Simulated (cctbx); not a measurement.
# Structure factors of YPd₃: free atoms against the crystal

YPd₃ in the cubic space group Pm3̄m; a = 4.125 Å. Static structure factors of the conventional cell, from a density by PBE in GPAW (a 450 eV cutoff and 6 × 6 × 6 k-points), are set against those of free spherical atoms at the same places. The cell and the atoms were relaxed with PBE first. The right panel gives the relative changes of the structure factors for X-rays and for electrons, without the weakest reflections.

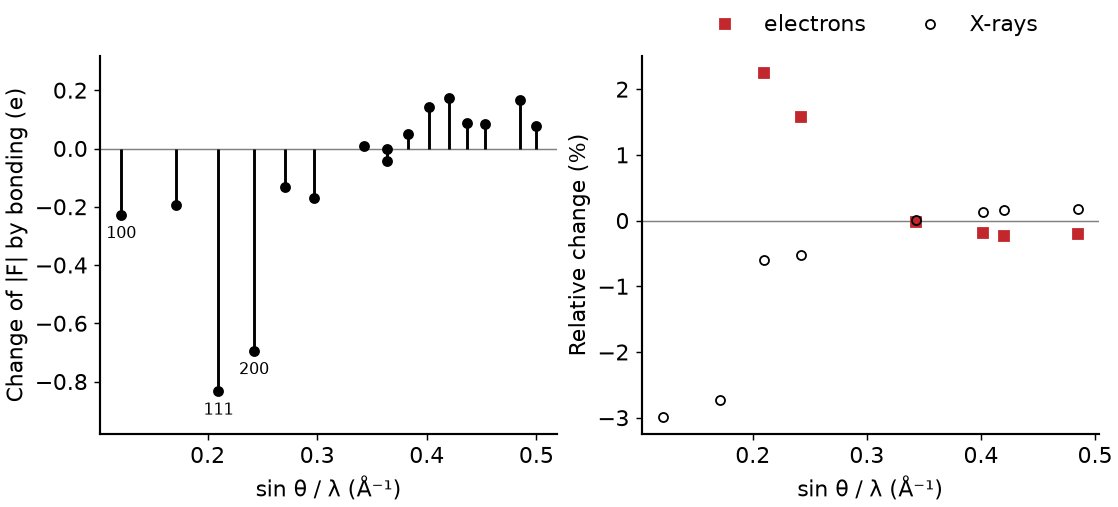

Among the reflections shown the largest change is on 111: |F| goes from 140.03 to 139.19 e, a change of −0.6 %. Past 0.34 Å⁻¹ no reflection shown changes by more than 0.18 e. The outer electrons, which bonding moves, are spread out in space, so they scatter to low angles; the compact cores rule the rest. Electrons feel the nuclei and the electrons together, and at low angles the two nearly cancel, so the same change of density weighs more: for electrons the structure factor of 111 changes by 2.2 %, for X-rays by −0.6 %.

```
reflection  d (Å)  free atoms (e)  crystal (e)  change (e)
       100  4.125            7.61         7.39      −0.227
       110  2.917            7.05         6.86      −0.192
       111  2.382          140.03       139.19      −0.833
       200  2.063          132.88       132.19      −0.694
       210  1.845            5.44         5.31      −0.131
       211  1.684            5.07         4.91      −0.169
       220  1.458          113.27       113.27       0.008
       221  1.375            4.28         4.28      −0.001
```

The run says nothing on whether this crystal structure is the stable one.

Values given without a source come from calculations.

Measured cost of this study's runs, whether or not they are used above (YPd3), on shared hosts:

| program | run | level | atoms | k-mesh | cutoff | hardware | wall time |
| --- | --- | --- | --- | --- | --- | --- | --- |
| GPAW | SCF and density | PBE | 4 | 6×6×6 | 450 eV | 4 MPI ranks of Arm Neoverse N1 | 22 s |
| cctbx | structure factors | – | – | – | – | 1 thread of Arm Neoverse N1 | 0.45 s |

Each time is that of one step. Some steps read the files of earlier runs, which need not all be listed here.
